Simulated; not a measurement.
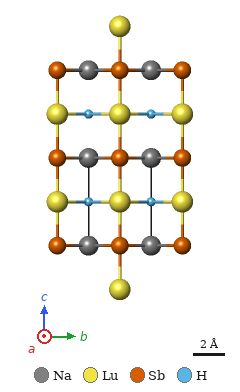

Solid NaLuSbH (a generated structure, set up in P4/mmm), before the relaxation. A ball-and-stick model of the cell of the calculation, repeated 1 × 1 × 2 with one cell outlined, seen along the a axis.

Method: DFT PBE, scalar-relativistic, plane waves, PAW.

Input file:
```yaml
crystal:
  lattice:
    - [4.1111845515, 0.0, 0.0]
    - [0.0, 4.1111845515, 0.0]
    - [0.0, 0.0, 5.7670369232]
  atoms:
    - { symbol: Na, position: [0.0, 0.0, 0.0] }
    - { symbol: Lu, position: [0.5, 0.5, 0.5] }
    - { symbol: Sb, position: [0.5, 0.5, 0.0] }
    - { symbol: H, position: [0.0, 0.0, 0.5] }
basis:
  ecutwfc: 420
kpoints:
  mp_grid: { grid: [12, 12, 8] }
hamiltonian:
  xc: pbe
scf:
  occupations: { method: gaussian, width: 0.1 }
output:
  forces: true
  stress: true
  eigenvalues: true
relax:
  adjacent_minimum: "off"
  f_tol: 0.01
  max_steps: 80
  cell: { stress_tol: 0.05 }
```

Command:
```bash
dft run input.yaml --threads 1 --pin off --max-ram 2048MiB --backend cpu --events-out ev --progress --plain --runs-dir out
```

Q: Where does the relaxation end?

A: After 3 accepted moves (4 points after the start) the energy has fallen by 0.3 meV per atom. All forces vanish by symmetry, so only the cell relaxes. The pressure goes from 0.20 to −0.01 GPa. The SCF was repeated once at an unchanged geometry on a basis and grid sized afresh for the cell, which shifted the energy by 0.1 meV per atom at most. The atoms keep their places relative to the cell (all moves are under 0.005 Å). Cell: a = b 4.111 → 4.132 Å (+0.5 %), c 5.767 → 5.759 Å (−0.1 %). Volume +0.9 %. Near-neighbour distances that change, for instance: Na1–Sb3 2.907 → 2.922 Å, Lu2–H4 2.907 → 2.922 Å. The space group stays P4/mmm (No. 123).

The structure at the end:

```
CELL_PARAMETERS angstrom
4.13231 0.00000 0.00000
0.00000 4.13231 0.00000
0.00000 0.00000 5.75933
ATOMIC_POSITIONS crystal
Na 0.00000 0.00000 0.00000
Lu 0.50000 0.50000 0.50000
Sb 0.50000 0.50000 0.00000
H 0.00000 0.00000 0.50000
```

Run time: the PBE cell relaxation behind this (4 atoms in its input) took 1.9 min (wall time) on one thread of Arm Neoverse V2, with a peak memory of 0.6 GiB. The host was shared, and the program was a development build.
